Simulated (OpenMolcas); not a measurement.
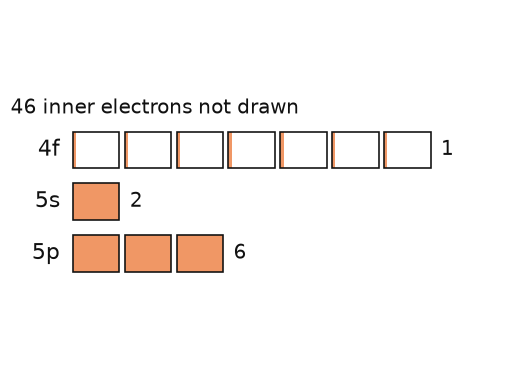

*The outer shells of the leading configuration of the lowest level: a box for each of the 2l + 1 orbitals, shaded by the share of the shell that is filled, with the electron count at the right.*

## Run report: Pr⁴⁺ complex, multiconfigurational calculation

- system: Pr⁴⁺ with 6 ligands (Cl; octahedron, 2.76 Å), neutralised by 6 outer point charges of +0.33 e, whose field is part of the energies.
- method: state-averaged SS-CASPT2, IPEA shift 0.25, imaginary shift 0.1 hartree, closed shells 5s 5p of the metal and the valence shells of the ligands correlated, active space 1 electron in the shell 4f, basis ANO-RCC-VDZP on the metal and ANO-RCC-VDZP on the ligands, DKH2 scalar Hamiltonian, spin-orbit coupling by RASSI with atomic mean-field integrals (OpenMolcas)

### Input file
```
&GATEWAY
Coord
7

Pr 0.0 0.0 0.0
Cl 2.760000 0.000000 0.000000
Cl 0.000000 2.760000 0.000000
Cl -2.760000 0.000000 0.000000
Cl 0.000000 -2.760000 0.000000
Cl 0.000000 0.000000 2.760000
Cl 0.000000 0.000000 -2.760000
Basis=Pr.ANO-RCC-VDZP,Cl.ANO-RCC-VDZP
Group=XYZ
NoMove
AngMom=0.0 0.0 0.0
AMFI
RICD
XField
3 Angstrom 0
5.160000 0.000000 0.000000 0.333333
0.000000 5.160000 0.000000 0.333333
0.000000 0.000000 5.160000 0.333333
&SEWARD
&RASSCF
FileOrb=start.orb
Symmetry=2
Spin=2
nActEl=1 0 0
Inactive=42 39
Ras2=0 7
CIRoot=7 7 1
SDav=7
CIMx=300
Iter=150 100
PrWF=0.3
OrbListing=Nothing
MaxOrb=0
LevShft=1.0
>>> COPY $Project.JobIph JOB001
&RASSI
NrOfJobIphs=1 7
1 2 3 4 5 6 7
IphNames
JOB001
EJob
SpinOrbit
DIPRint=1.0
SOCoupling=1000.0
Subsets=2
Property=9
'ANGMOM' 1 'ANGMOM' 2 'ANGMOM' 3 'MLTPL  1' 1 'MLTPL  1' 2 'MLTPL  1' 3
'AMFI' 1 'AMFI' 2 'AMFI' 3
SOProperty=3
'ANGMOM' 1 'ANGMOM' 2 'ANGMOM' 3
>>> COPY JOB001 $Project.JobIph
&CASPT2
Multistate=7 1 2 3 4 5 6 7
NoMult
Frozen=29 24
IPEA=0.25
Imaginary=0.1
MaxIter=60
WThr=0.0 0.3 0.05
PrWF=0.5
NoMix
```

The file start.orb holds starting orbitals from an earlier step. A driver script formed the levels outside the program, from RASSI's spin-orbit matrix and the CASPT2 energies (for multi-state variants, the effective Hamiltonian), averaged over the components of each term or state. The log and the time are those of the CASPT2 step.

Command:
```bash
OMP_NUM_THREADS=1 MOLCAS_MEM=2457 MOLCAS_PROJECT=a pymolcas a.inp > a.log  # once for each step of the input, in one work folder
```

### The program's output (extracts)
```
--- CASPT2 ---
Orbital specifications:
      -----------------------

      Symmetry species                           1   2
                                                ag  au
      Frozen orbitals                           29  24
      Inactive orbitals                         13  15
      Active orbitals                            0   7
      Secondary orbitals                        48  40
      Deleted orbitals                           0   0
      Number of basis functions                 90  86
Type of calculation                        SS-CASPT2
      Fock operator                              state-specific
      IPEA shift                                 0.25
      Real shift                                 0.00
      Imaginary shift                            0.10
      The input orbitals will be transformed to quasi-canonical
Reference energy:      -11996.1973623215
      E2 (Non-variational):      -1.2099987129
      Shift correction:          -0.0024403177
      E2 (Variational):          -1.2124390305
      Total energy:          -11997.4098013520
      Residual norm:              0.0000006381
      Reference weight:           0.65955
      Contributions to the CASPT2 correlation energy
      Active & Virtual Only:         -0.0000000000
      One Inactive Excited:          -0.0274283216
      Two Inactive Excited:          -1.1825703913
Reference energy:      -11996.1948099748
      E2 (Non-variational):      -1.2103895924
      Shift correction:          -0.0024672691
      E2 (Variational):          -1.2128568614
      Total energy:          -11997.4076668362
      Residual norm:              0.0000009952
      Reference weight:           0.65926
      Contributions to the CASPT2 correlation energy
      Active & Virtual Only:          0.0000000001
      One Inactive Excited:          -0.0288201984
      Two Inactive Excited:          -1.1815693941
::    CASPT2 Root  1     Total energy: -11997.40980135
::    CASPT2 Root  2     Total energy: -11997.40766684
::    CASPT2 Root  3     Total energy: -11997.40793977
::    CASPT2 Root  4     Total energy: -11997.40797046
::    CASPT2 Root  5     Total energy: -11997.40200226
::    CASPT2 Root  6     Total energy: -11997.40200217
::    CASPT2 Root  7     Total energy: -11997.40123336
```

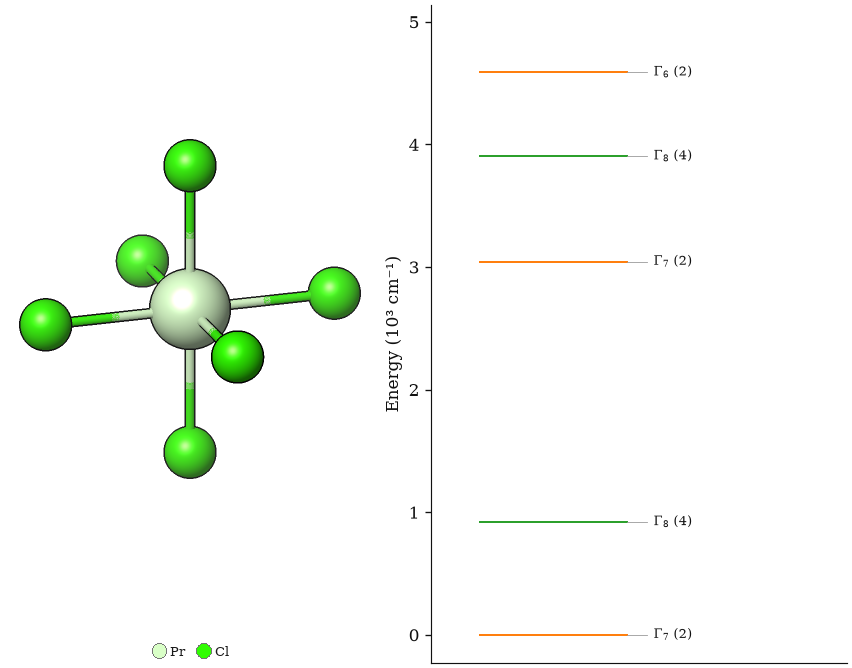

*Pr⁴⁺ (4f) with 6 ligands, Cl⁻, at 2.76 Å (arrangement: octahedron, Oh), neutralised by outer point charges of +0.33 e, and its levels. Labels give the representation in O, Td, D4 or D3 as the site allows (double group for half-integer spin) where it could be assigned and, in brackets, the degeneracy; spin-free states, where drawn, share the zero of the spin-orbit levels.*

The ground level is Γ₇, a Kramers doublet, 100 % from states of spin multiplicity 2, effective J = 2.53, with |mJ| = 3/2 the largest share (83 %). Its principal g values are 1.31, 1.31 and 1.31, isotropic. The next level lies at 920 cm⁻¹ (Γ₈). The lowest J multiplet spreads over 920 cm⁻¹.

### Key numbers

- outcome: converged
- energy of the lowest spin-free term: −11997.40980 hartree
- energy of the lowest spin-orbit level: −11997.41676 hartree
- CASPT2 correlation energy: −1.2124 hartree
- largest spread among components of a term: 168.8 cm⁻¹
- lowest reference weight: 0.659
- hardware: 1 thread of Arm Neoverse V2, 24 GiB of memory available, shared host
- wall time: 33 s
- peak memory: 0.6 GiB

### Remarks

The components of ²T1, which symmetry makes degenerate, are split by 169 cm⁻¹ in CASPT2, and those of 1 more by over 50 cm⁻¹. This is an artefact; the levels of such states rest on averages and are uncertain by about as much. To bear in mind: covalent bonds, ligand orbitals missing from the active space; distances are set from ionic radii, not optimised.
